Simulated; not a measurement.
# Is the response still linear at 0.5 V/Å? honeycomb SnS bilayer, AA'

The dipole of a slab grows in proportion to a weak field along its normal. Does the weak-field slope carry to a strong field?

Set-up. Plane waves with PAW datasets (the program's set soft_2), PBEsol-D3(BJ); atoms held at their relaxed places, 18 Å of vacuum, dipole correction, cell area 11.39 Å², 12×12 k-points, smearing 0.02585 eV. Without field the slab has a gap of 1.26 eV.

| run | field (V/Å) | dipole (e·Å) |
| --- | --- | --- |
| run 1 | −0.10 | 0.05556 |
| run 2 | 0.00 | 0.10826 |
| run 3 | 0.10 | 0.16067 |
| run 4 | 0.50 | ? |

Q: Estimate the withheld value from the rows shown.

A least-squares line through the 3 rows shown has slope 0.525550 and intercept 0.108163; no row lies more than 0.00010 e·Å off it. A perfect conductor with that slope would be 180.95 × 0.52555 / 11.39 = 8.35 Å thick. At 0.50 it gives 0.525550 × 0.50 + 0.108163 = 0.37094 e·Å, beyond the rows fitted. Rounding and scatter of the rows alone allow about ±0.00048 e·Å there.

The run itself gives 0.36828 e·Å: a miss of −0.00266 e·Å. That is 1.0 % of the induced dipole, a small departure from the straight line; meanwhile the gap has gone from 1.26 eV to 1.57 eV.

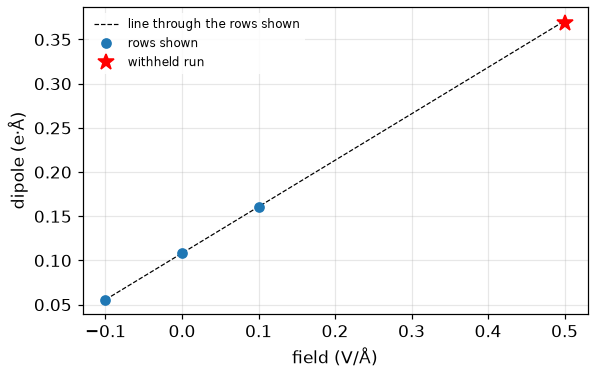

The fit and the withheld run.

**Limits.** Ions are held, so this is the electronic response. Of the series that stay linear within 1 %, this collection keeps about one in seven, and it keeps all that bend.

Wall times in the study that this comes from, which may hold more runs than are used here (SnS, 4 atoms, k-mesh 12×12×1, cutoff 420 eV), all on 4 threads of Arm Neoverse V2, shared host:

| run | level | runs | wall time |
| --- | --- | --- | --- |
| cell relaxation | PBEsol-D3(BJ) | 1 | 42 s |
| SCF, bands and DOS | PBEsol-D3(BJ) | 2 | 14 to 15 s each |
| SCF and bands | PBEsol-D3(BJ) | 3 | 8.4 to 8.8 s each |
| relaxation of atoms | PBEsol-D3(BJ) | 2 | 15 to 16 s each |
| SCF and bands | PBE, spin-orbit | 2 | 49 to 60 s each |
